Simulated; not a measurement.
## Molecular dynamics, with input and output: C3H8FGaSi (part 1 of 3)

C3H8FGaSi, computed with RHF/def2-SVP.

It belongs to a series of runs on one base structure; here: dynamics from the highest image of the converged band. Figures and captions count atoms from 1; the log counts them from 0 in places.

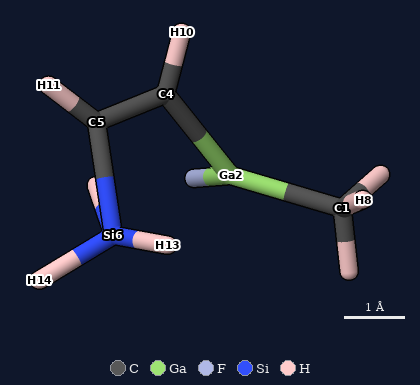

*The structure as given in the input (stick view, seen at a tilt; atoms are numbered from 1 in the order of the input). Sticks mark near contacts.*

The input
```yaml
crystal:
  periodic: [false, false, false]
  atoms:
    - { symbol: C, position_ang: [-0.387438, 0.002524, 2.55127] }
    - { symbol: Ga, position_ang: [0.535466, -0.344304, 0.839037] }
    - { symbol: F, position_ang: [1.781383, -1.595864, 0.873879] }
    - { symbol: C, position_ang: [0.973287, 0.934032, -0.697286] }
    - { symbol: C, position_ang: [0.538211, 0.522672, -1.910313] }
    - { symbol: Si, position_ang: [-1.033636, -0.586998, -1.55655] }
    - { symbol: H, position_ang: [-0.960945, -0.875162, 2.856753] }
    - { symbol: H, position_ang: [-1.071282, 0.851077, 2.485372] }
    - { symbol: H, position_ang: [0.343833, 0.209022, 3.336762] }
    - { symbol: H, position_ang: [1.497378, 1.885314, -0.622368] }
    - { symbol: H, position_ang: [0.856372, 0.945071, -2.860028] }
    - { symbol: H, position_ang: [0.498906, -0.869062, -1.438811] }
    - { symbol: H, position_ang: [-2.133128, 0.29246, -1.11518] }
    - { symbol: H, position_ang: [-1.451506, -1.399883, -2.713938] }
basis:
  gaussian: { orbitals: def2-SVP }
hamiltonian:
  xc: hf
md:
  timestep: 0.5
  n_steps: 200
  ensemble: nve
  temperature: 100.0
  initial_velocities: maxwell_boltzmann
  seed: 5413
```

Run on 2 threads of Intel Xeon @ 2.80GHz (Skylake/Cascade Lake), 24 GiB of memory available, shared host.

Run as:
```bash
dft run input.yaml --threads 2 --pin off --max-ram 3072MiB --backend cpu --events-out ev --progress --plain --runs-dir out
```

Output
```
Engine: dft, x86_64-unknown-linux-gnu
Functional definition: HF
  exchange = exact_x
  correlation = 0
1581 factors; integrals over basis functions are off by at most 4.3e-4 eV
mean field evaluation 1: about -66099.1351 eV, gradient 4.1e1 eV
mean field evaluation 2: about -66099.2087 eV, gradient 4.1e1 eV
mean field evaluation 4: about -66103.5825 eV, gradient 4.2e0 eV
mean field evaluation 8: about -66103.6639 eV, gradient 1.7e-1 eV
mean field -66103.66445726 eV, -2429.2648621313 hartree, gradient 1.9e-5 eV, S^2 0.000000; 0 other end points of the search recorded, 0 dependent functions left out
the calculation of the forces begins
reference -66103.66445726 eV, -2429.2648621313 hartree; 40, 40 occupied and 106, 106 virtual orbitals, 1581 factors
md step     0: t =     0.00 fs  T =   100.0 K  F+E_penalty+E_count = -66103.66445726 eV  E_kin = 0.155112 eV  conserved = -66103.50934526 eV  (37 SCF iters)
these checks for a lower state are left out or cut short: starts, cluster_reference, orbital_swaps, neighbouring_geometries, increment
1581 factors; integrals over basis functions are off by at most 4.2e-4 eV
mean field evaluation 16: about -66103.6622 eV, gradient 1.7e-3 eV
mean field -66103.66216570 eV, -2429.2647779179 hartree, gradient 2.1e-5 eV, S^2 0.000000; 0 other end points of the search recorded, 0 dependent functions left out
the calculation of the forces begins
reference -66103.66216570 eV, -2429.2647779179 hartree; 40, 40 occupied and 106, 106 virtual orbitals, 1581 factors
md step     1: t =     0.50 fs  T =    98.5 K  F+E_penalty+E_count = -66103.66216570 eV  E_kin = 0.152855 eV  conserved = -66103.50931057 eV  (30 SCF iters)
[... from here on the SCF iterations and repeated set-up lines of each step are left out, up to the last step ...]
md step     2: t =     1.00 fs  T =    94.5 K  F+E_penalty+E_count = -66103.65585672 eV  E_kin = 0.146633 eV  conserved = -66103.50922339 eV  (31 SCF iters)
md step     3: t =     1.50 fs  T =    88.8 K  F+E_penalty+E_count = -66103.64688803 eV  E_kin = 0.137781 eV  conserved = -66103.50910744 eV  (32 SCF iters)
md step     4: t =     2.00 fs  T =    82.6 K  F+E_penalty+E_count = -66103.63707540 eV  E_kin = 0.128083 eV  conserved = -66103.50899252 eV  (31 SCF iters)
md step     5: t =     2.50 fs  T =    76.9 K  F+E_penalty+E_count = -66103.62822446 eV  E_kin = 0.119319 eV  conserved = -66103.50890529 eV  (30 SCF iters)
md step     6: t =     3.00 fs  T =    72.8 K  F+E_penalty+E_count = -66103.62171264 eV  E_kin = 0.112851 eV  conserved = -66103.50886182 eV  (30 SCF iters)
md step     7: t =     3.50 fs  T =    70.5 K  F+E_penalty+E_count = -66103.61824332 eV  E_kin = 0.109382 eV  conserved = -66103.50886155 eV  (31 SCF iters)
md step     8: t =     4.00 fs  T =    70.2 K  F+E_penalty+E_count = -66103.61784028 eV  E_kin = 0.108949 eV  conserved = -66103.50889114 eV  (30 SCF iters)
md step     9: t =     4.50 fs  T =    71.6 K  F+E_penalty+E_count = -66103.62005445 eV  E_kin = 0.111125 eV  conserved = -66103.50892918 eV  (30 SCF iters)
md step    10: t =     5.00 fs  T =    74.4 K  F+E_penalty+E_count = -66103.62430224 eV  E_kin = 0.115350 eV  conserved = -66103.50895243 eV  (30 SCF iters)
md step    11: t =     5.50 fs  T =    78.2 K  F+E_penalty+E_count = -66103.63022758 eV  E_kin = 0.121284 eV  conserved = -66103.50894393 eV  (30 SCF iters)
md step    12: t =     6.00 fs  T =    83.2 K  F+E_penalty+E_count = -66103.63798156 eV  E_kin = 0.129087 eV  conserved = -66103.50889424 eV  (31 SCF iters)
md step    13: t =     6.50 fs  T =    90.0 K  F+E_penalty+E_count = -66103.64836836 eV  E_kin = 0.139564 eV  conserved = -66103.50880448 eV  (32 SCF iters)
md step    14: t =     7.00 fs  T =    99.4 K  F+E_penalty+E_count = -66103.66283740 eV  E_kin = 0.154155 eV  conserved = -66103.50868246 eV  (30 SCF iters)
md step    15: t =     7.50 fs  T =   112.7 K  F+E_penalty+E_count = -66103.68336566 eV  E_kin = 0.174827 eV  conserved = -66103.50853897 eV  (37 SCF iters)
md step    16: t =     8.00 fs  T =   131.5 K  F+E_penalty+E_count = -66103.71229770 eV  E_kin = 0.203914 eV  conserved = -66103.50838326 eV  (38 SCF iters)
md step    17: t =     8.50 fs  T =   157.3 K  F+E_penalty+E_count = -66103.75221717 eV  E_kin = 0.243997 eV  conserved = -66103.50822020 eV  (38 SCF iters)
md step    18: t =     9.00 fs  T =   192.0 K  F+E_penalty+E_count = -66103.80588916 eV  E_kin = 0.297837 eV  conserved = -66103.50805185 eV  (38 SCF iters)
md step    19: t =     9.50 fs  T =   237.5 K  F+E_penalty+E_count = -66103.87624827 eV  E_kin = 0.368364 eV  conserved = -66103.50788383 eV  (38 SCF iters)
md step    20: t =    10.00 fs  T =   295.7 K  F+E_penalty+E_count = -66103.96634264 eV  E_kin = 0.458611 eV  conserved = -66103.50773198 eV  (38 SCF iters)
md step    21: t =    10.50 fs  T =   368.4 K  F+E_penalty+E_count = -66104.07912478 eV  E_kin = 0.571497 eV  conserved = -66103.50762732 eV  (38 SCF iters)
md step    22: t =    11.00 fs  T =   457.3 K  F+E_penalty+E_count = -66104.21701235 eV  E_kin = 0.709399 eV  conserved = -66103.50761334 eV  (37 SCF iters)
md step    23: t =    11.50 fs  T =   563.1 K  F+E_penalty+E_count = -66104.38124388 eV  E_kin = 0.873505 eV  conserved = -66103.50773877 eV  (37 SCF iters)
md step    24: t =    12.00 fs  T =   685.4 K  F+E_penalty+E_count = -66104.57115261 eV  E_kin = 1.063113 eV  conserved = -66103.50803952 eV  (37 SCF iters)
md step    25: t =    12.50 fs  T =   822.0 K  F+E_penalty+E_count = -66104.78358259 eV  E_kin = 1.275053 eV  conserved = -66103.50852910 eV  (37 SCF iters)
md step    26: t =    13.00 fs  T =   969.3 K  F+E_penalty+E_count = -66105.01264023 eV  E_kin = 1.503452 eV  conserved = -66103.50918854 eV  (36 SCF iters)
md step    27: t =    13.50 fs  T =  1121.7 K  F+E_penalty+E_count = -66105.24991690 eV  E_kin = 1.739947 eV  conserved = -66103.50996997 eV  (37 SCF iters)
md step    28: t =    14.00 fs  T =  1272.9 K  F+E_penalty+E_count = -66105.48517261 eV  E_kin = 1.974370 eV  conserved = -66103.51080256 eV  (36 SCF iters)
md step    29: t =    14.50 fs  T =  1415.6 K  F+E_penalty+E_count = -66105.70737625 eV  E_kin = 2.195773 eV  conserved = -66103.51160284 eV  (35 SCF iters)
md step    30: t =    15.00 fs  T =  1543.2 K  F+E_penalty+E_count = -66105.90592751 eV  E_kin = 2.393637 eV  conserved = -66103.51229034 eV  (35 SCF iters)
md step    31: t =    15.50 fs  T =  1649.8 K  F+E_penalty+E_count = -66106.07183618 eV  E_kin = 2.559035 eV  conserved = -66103.51280094 eV  (35 SCF iters)
md step    32: t =    16.00 fs  T =  1731.4 K  F+E_penalty+E_count = -66106.19863542 eV  E_kin = 2.685535 eV  conserved = -66103.51310077 eV  (36 SCF iters)
md step    33: t =    16.50 fs  T =  1785.6 K  F+E_penalty+E_count = -66106.28283708 eV  E_kin = 2.769646 eV  conserved = -66103.51319127 eV  (35 SCF iters)
md step    34: t =    17.00 fs  T =  1812.1 K  F+E_penalty+E_count = -66106.32386474 eV  E_kin = 2.810759 eV  conserved = -66103.51310597 eV  (35 SCF iters)
md step    35: t =    17.50 fs  T =  1812.0 K  F+E_penalty+E_count = -66106.32354456 eV  E_kin = 2.810650 eV  conserved = -66103.51289452 eV  (35 SCF iters)
md step    36: t =    18.00 fs  T =  1787.6 K  F+E_penalty+E_count = -66106.28536124 eV  E_kin = 2.772752 eV  conserved = -66103.51260880 eV  (35 SCF iters)
md step    37: t =    18.50 fs  T =  1741.6 K  F+E_penalty+E_count = -66106.21369827 eV  E_kin = 2.701409 eV  conserved = -66103.51228943 eV  (36 SCF iters)
md step    38: t =    19.00 fs  T =  1677.0 K  F+E_penalty+E_count = -66106.11325095 eV  E_kin = 2.601289 eV  conserved = -66103.51196164 eV  (36 SCF iters)
md step    39: t =    19.50 fs  T =  1597.0 K  F+E_penalty+E_count = -66105.98870222 eV  E_kin = 2.477071 eV  conserved = -66103.51163140 eV  (35 SCF iters)
md step    40: t =    20.00 fs  T =  1504.3 K  F+E_penalty+E_count = -66105.84467480 eV  E_kin = 2.333381 eV  conserved = -66103.51129377 eV  (35 SCF iters)
md step    41: t =    20.50 fs  T =  1402.2 K  F+E_penalty+E_count = -66105.68585990 eV  E_kin = 2.174920 eV  conserved = -66103.51093992 eV  (36 SCF iters)
md step    42: t =    21.00 fs  T =  1293.7 K  F+E_penalty+E_count = -66105.51719071 eV  E_kin = 2.006624 eV  conserved = -66103.51056716 eV  (37 SCF iters)
md step    43: t =    21.50 fs  T =  1182.2 K  F+E_penalty+E_count = -66105.34392134 eV  E_kin = 1.833738 eV  conserved = -66103.51018362 eV  (37 SCF iters)
md step    44: t =    22.00 fs  T =  1071.3 K  F+E_penalty+E_count = -66105.17153660 eV  E_kin = 1.661731 eV  conserved = -66103.50980521 eV  (36 SCF iters)
md step    45: t =    22.50 fs  T =   964.5 K  F+E_penalty+E_count = -66105.00551512 eV  E_kin = 1.496062 eV  conserved = -66103.50945353 eV  (37 SCF iters)
md step    46: t =    23.00 fs  T =   865.1 K  F+E_penalty+E_count = -66104.85102257 eV  E_kin = 1.341879 eV  conserved = -66103.50914332 eV  (36 SCF iters)
md step    47: t =    23.50 fs  T =   776.1 K  F+E_penalty+E_count = -66104.71266936 eV  E_kin = 1.203788 eV  conserved = -66103.50888100 eV  (37 SCF iters)
md step    48: t =    24.00 fs  T =   700.0 K  F+E_penalty+E_count = -66104.59440075 eV  E_kin = 1.085738 eV  conserved = -66103.50866310 eV  (37 SCF iters)
md step    49: t =    24.50 fs  T =   638.9 K  F+E_penalty+E_count = -66104.49953104 eV  E_kin = 0.991049 eV  conserved = -66103.50848169 eV  (38 SCF iters)
md step    50: t =    25.00 fs  T =   594.7 K  F+E_penalty+E_count = -66104.43084988 eV  E_kin = 0.922519 eV  conserved = -66103.50833064 eV  (37 SCF iters)
md step    51: t =    25.50 fs  T =   568.9 K  F+E_penalty+E_count = -66104.39070057 eV  E_kin = 0.882488 eV  conserved = -66103.50821258 eV  (38 SCF iters)
md step    52: t =    26.00 fs  T =   562.7 K  F+E_penalty+E_count = -66104.38093704 eV  E_kin = 0.872796 eV  conserved = -66103.50814103 eV  (37 SCF iters)
md step    53: t =    26.50 fs  T =   576.7 K  F+E_penalty+E_count = -66104.40271741 eV  E_kin = 0.894576 eV  conserved = -66103.50814174 eV  (36 SCF iters)
md step    54: t =    27.00 fs  T =   611.1 K  F+E_penalty+E_count = -66104.45612761 eV  E_kin = 0.947877 eV  conserved = -66103.50825012 eV  (36 SCF iters)
md step    55: t =    27.50 fs  T =   664.8 K  F+E_penalty+E_count = -66104.53966618 eV  E_kin = 1.031155 eV  conserved = -66103.50851092 eV  (38 SCF iters)
md step    56: t =    28.00 fs  T =   735.4 K  F+E_penalty+E_count = -66104.64962326 eV  E_kin = 1.140650 eV  conserved = -66103.50897321 eV  (37 SCF iters)
md step    57: t =    28.50 fs  T =   818.6 K  F+E_penalty+E_count = -66104.77942216 eV  E_kin = 1.269738 eV  conserved = -66103.50968374 eV  (36 SCF iters)
md step    58: t =    29.00 fs  T =   908.0 K  F+E_penalty+E_count = -66104.91905445 eV  E_kin = 1.408389 eV  conserved = -66103.51066584 eV  (36 SCF iters)
md step    59: t =    29.50 fs  T =   994.8 K  F+E_penalty+E_count = -66105.05492565 eV  E_kin = 1.543043 eV  conserved = -66103.51188297 eV  (37 SCF iters)
md step    60: t =    30.00 fs  T =  1068.6 K  F+E_penalty+E_count = -66105.17070225 eV  E_kin = 1.657537 eV  conserved = -66103.51316557 eV  (37 SCF iters)
md step    61: t =    30.50 fs  T =  1119.2 K  F+E_penalty+E_count = -66105.25011663 eV  E_kin = 1.735975 eV  conserved = -66103.51414205 eV  (36 SCF iters)
md step    62: t =    31.00 fs  T =  1140.0 K  F+E_penalty+E_count = -66105.28259627 eV  E_kin = 1.768343 eV  conserved = -66103.51425341 eV  (36 SCF iters)
md step    63: t =    31.50 fs  T =  1133.5 K  F+E_penalty+E_count = -66105.27118350 eV  E_kin = 1.758183 eV  conserved = -66103.51300069 eV  (36 SCF iters)
md step    64: t =    32.00 fs  T =  1114.2 K  F+E_penalty+E_count = -66105.23878011 eV  E_kin = 1.728287 eV  conserved = -66103.51049335 eV  (37 SCF iters)
md step    65: t =    32.50 fs  T =  1107.1 K  F+E_penalty+E_count = -66105.22509478 eV  E_kin = 1.717206 eV  conserved = -66103.50788925 eV  (35 SCF iters)
md step    66: t =    33.00 fs  T =  1136.1 K  F+E_penalty+E_count = -66105.26908824 eV  E_kin = 1.762160 eV  conserved = -66103.50692818 eV  (35 SCF iters)
md step    67: t =    33.50 fs  T =  1209.4 K  F+E_penalty+E_count = -66105.38446428 eV  E_kin = 1.875979 eV  conserved = -66103.50848537 eV  (35 SCF iters)
md step    68: t =    34.00 fs  T =  1312.8 K  F+E_penalty+E_count = -66105.54797887 eV  E_kin = 2.036327 eV  conserved = -66103.51165213 eV  (35 SCF iters)
md step    69: t =    34.50 fs  T =  1416.9 K  F+E_penalty+E_count = -66105.71237303 eV  E_kin = 2.197793 eV  conserved = -66103.51457957 eV  (35 SCF iters)
md step    70: t =    35.00 fs  T =  1493.4 K  F+E_penalty+E_count = -66105.83252444 eV  E_kin = 2.316516 eV  conserved = -66103.51600862 eV  (36 SCF iters)
md step    71: t =    35.50 fs  T =  1526.8 K  F+E_penalty+E_count = -66105.88405188 eV  E_kin = 2.368215 eV  conserved = -66103.51583703 eV  (35 SCF iters)
md step    72: t =    36.00 fs  T =  1515.8 K  F+E_penalty+E_count = -66105.86586406 eV  E_kin = 2.351199 eV  conserved = -66103.51466555 eV  (35 SCF iters)
md step    73: t =    36.50 fs  T =  1469.3 K  F+E_penalty+E_count = -66105.79227525 eV  E_kin = 2.279110 eV  conserved = -66103.51316539 eV  (35 SCF iters)
md step    74: t =    37.00 fs  T =  1400.1 K  F+E_penalty+E_count = -66105.68343809 eV  E_kin = 2.171662 eV  conserved = -66103.51177655 eV  (35 SCF iters)
md step    75: t =    37.50 fs  T =  1320.4 K  F+E_penalty+E_count = -66105.55872277 eV  E_kin = 2.048030 eV  conserved = -66103.51069268 eV  (35 SCF iters)
md step    76: t =    38.00 fs  T =  1240.1 K  F+E_penalty+E_count = -66105.43356056 eV  E_kin = 1.923607 eV  conserved = -66103.50995404 eV  (35 SCF iters)
md step    77: t =    38.50 fs  T =  1166.3 K  F+E_penalty+E_count = -66105.31859191 eV  E_kin = 1.809063 eV  conserved = -66103.50952852 eV  (35 SCF iters)
md step    78: t =    39.00 fs  T =  1102.8 K  F+E_penalty+E_count = -66105.21999262 eV  E_kin = 1.710642 eV  conserved = -66103.50935044 eV  (35 SCF iters)
md step    79: t =    39.50 fs  T =  1051.5 K  F+E_penalty+E_count = -66105.14037284 eV  E_kin = 1.631039 eV  conserved = -66103.50933374 eV  (35 SCF iters)
md step    80: t =    40.00 fs  T =  1012.6 K  F+E_penalty+E_count = -66105.08003947 eV  E_kin = 1.570666 eV  conserved = -66103.50937364 eV  (35 SCF iters)
md step    81: t =    40.50 fs  T =   985.9 K  F+E_penalty+E_count = -66105.03856068 eV  E_kin = 1.529207 eV  conserved = -66103.50935374 eV  (36 SCF iters)
md step    82: t =    41.00 fs  T =   971.8 K  F+E_penalty+E_count = -66105.01647709 eV  E_kin = 1.507303 eV  conserved = -66103.50917434 eV  (36 SCF iters)
md step    83: t =    41.50 fs  T =   972.2 K  F+E_penalty+E_count = -66105.01672956 eV  E_kin = 1.507933 eV  conserved = -66103.50879676 eV  (35 SCF iters)
md step    84: t =    42.00 fs  T =   990.8 K  F+E_penalty+E_count = -66105.04512709 eV  E_kin = 1.536834 eV  conserved = -66103.50829331 eV  (36 SCF iters)
md step    85: t =    42.50 fs  T =  1032.4 K  F+E_penalty+E_count = -66105.10917808 eV  E_kin = 1.601319 eV  conserved = -66103.50785913 eV  (35 SCF iters)
md step    86: t =    43.00 fs  T =  1100.8 K  F+E_penalty+E_count = -66105.21516857 eV  E_kin = 1.707413 eV  conserved = -66103.50775560 eV  (36 SCF iters)
md step    87: t =    43.50 fs  T =  1196.7 K  F+E_penalty+E_count = -66105.36437063 eV  E_kin = 1.856179 eV  conserved = -66103.50819193 eV  (35 SCF iters)
md step    88: t =    44.00 fs  T =  1315.7 K  F+E_penalty+E_count = -66105.55007603 eV  E_kin = 2.040854 eV  conserved = -66103.50922154 eV  (35 SCF iters)
md step    89: t =    44.50 fs  T =  1448.1 K  F+E_penalty+E_count = -66105.75690903 eV  E_kin = 2.246175 eV  conserved = -66103.51073438 eV  (35 SCF iters)
md step    90: t =    45.00 fs  T =  1579.5 K  F+E_penalty+E_count = -66105.96252968 eV  E_kin = 2.449978 eV  conserved = -66103.51255135 eV  (35 SCF iters)
md step    91: t =    45.50 fs  T =  1692.9 K  F+E_penalty+E_count = -66106.14045662 eV  E_kin = 2.625930 eV  conserved = -66103.51452694 eV  (36 SCF iters)
md step    92: t =    46.00 fs  T =  1770.4 K  F+E_penalty+E_count = -66106.26261419 eV  E_kin = 2.746056 eV  conserved = -66103.51655823 eV  (34 SCF iters)
md step    93: t =    46.50 fs  T =  1794.3 K  F+E_penalty+E_count = -66106.30158888 eV  E_kin = 2.783157 eV  conserved = -66103.51843176 eV  (34 SCF iters)
md step    94: t =    47.00 fs  T =  1750.5 K  F+E_penalty+E_count = -66106.23475041 eV  E_kin = 2.715186 eV  conserved = -66103.51956449 eV  (34 SCF iters)
md step    95: t =    47.50 fs  T =  1634.2 K  F+E_penalty+E_count = -66106.05365003 eV  E_kin = 2.534772 eV  conserved = -66103.51887759 eV  (35 SCF iters)
md step    96: t =    48.00 fs  T =  1459.8 K  F+E_penalty+E_count = -66105.77961975 eV  E_kin = 2.264335 eV  conserved = -66103.51528485 eV  (34 SCF iters)
md step    97: t =    48.50 fs  T =  1268.9 K  F+E_penalty+E_count = -66105.47731844 eV  E_kin = 1.968219 eV  conserved = -66103.50909946 eV  (35 SCF iters)
md step    98: t =    49.00 fs  T =  1123.7 K  F+E_penalty+E_count = -66105.24628090 eV  E_kin = 1.743036 eV  conserved = -66103.50324477 eV  (35 SCF iters)
md step    99: t =    49.50 fs  T =  1079.4 K  F+E_penalty+E_count = -66105.17609848 eV  E_kin = 1.674325 eV  conserved = -66103.50177368 eV  (35 SCF iters)
md step   100: t =    50.00 fs  T =  1149.6 K  F+E_penalty+E_count = -66105.28890995 eV  E_kin = 1.783106 eV  conserved = -66103.50580405 eV  (35 SCF iters)
md step   101: t =    50.50 fs  T =  1297.1 K  F+E_penalty+E_count = -66105.52416536 eV  E_kin = 2.012002 eV  conserved = -66103.51216375 eV  (35 SCF iters)
md step   102: t =    51.00 fs  T =  1461.0 K  F+E_penalty+E_count = -66105.78306187 eV  E_kin = 2.266183 eV  conserved = -66103.51687920 eV  (34 SCF iters)
md step   103: t =    51.50 fs  T =  1591.1 K  F+E_penalty+E_count = -66105.98637132 eV  E_kin = 2.467951 eV  conserved = -66103.51842006 eV  (35 SCF iters)
md step   104: t =    52.00 fs  T =  1664.8 K  F+E_penalty+E_count = -66106.09986729 eV  E_kin = 2.582313 eV  conserved = -66103.51755458 eV  (35 SCF iters)
md step   105: t =    52.50 fs  T =  1683.0 K  F+E_penalty+E_count = -66106.12623502 eV  E_kin = 2.610531 eV  conserved = -66103.51570447 eV  (36 SCF iters)
md step   106: t =    53.00 fs  T =  1657.9 K  F+E_penalty+E_count = -66106.08548597 eV  E_kin = 2.571597 eV  conserved = -66103.51388878 eV  (36 SCF iters)
```

The run behind this (14 atoms in its input) took 11 min of wall time on 2 threads of Intel Xeon at 2.8 GHz (Skylake/Cascade Lake). The machine was shared, and the program was a development build.
